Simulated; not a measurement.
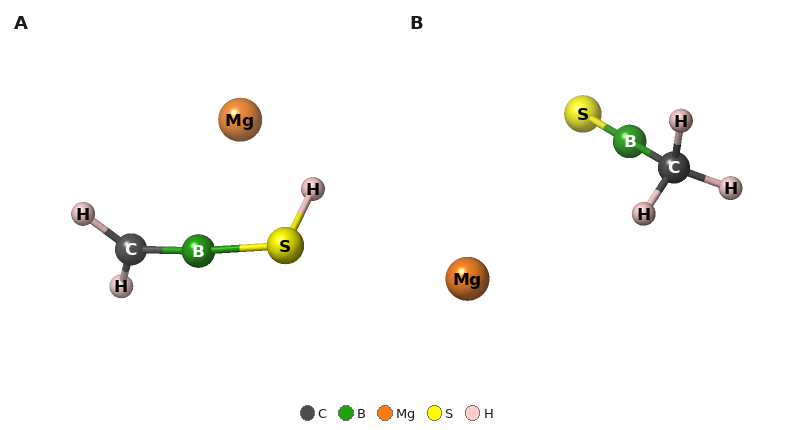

2 stationary structures of one formula. Geometries: PBE0-D4/def2-TZVP. Electronic energies: RHF-CCSD(T) (frozen core)/def2-TZVPP, without zero-point energy. No frequency run is at hand to confirm each as a minimum. Each is one conformer, not always the lowest.

Rank them by energy, lowest first.

Answer. B is lowest (Cs); A lies 41.9 kcal/mol above it (Cs).

Give E(B) − E(A) in kcal/mol at these levels too: RHF-CCSD(T) (frozen core)/def2-TZVPP; PBE0-D4/def2-TZVPP; PBE0-D4/def2-TZVP; r2SCAN-D4/def2-TZVPP; B3LYP-D4/def2-TZVPP; PBE-D4/def2-TZVPP; ωB97M-V/def2-TZVPP.

| level | E(B) − E(A) (kcal/mol) |
| --- | --- |
| RHF-CCSD(T) (frozen core)/def2-TZVPP | −41.9 |
| PBE0-D4/def2-TZVPP | −38.4 |
| PBE0-D4/def2-TZVP | −38.6 |
| r2SCAN-D4/def2-TZVPP | −38.7 |
| B3LYP-D4/def2-TZVPP | −38.0 |
| PBE-D4/def2-TZVPP | −35.5 |
| ωB97M-V/def2-TZVPP | −40.7 |

Run times: 14 timed runs behind this (inputs of 7 atoms) took 2.2 to 57 s of wall time each (median 4.8 s), on 2 threads of Arm Neoverse V1. The hosts were shared, so the times are rough. The program was a development build.
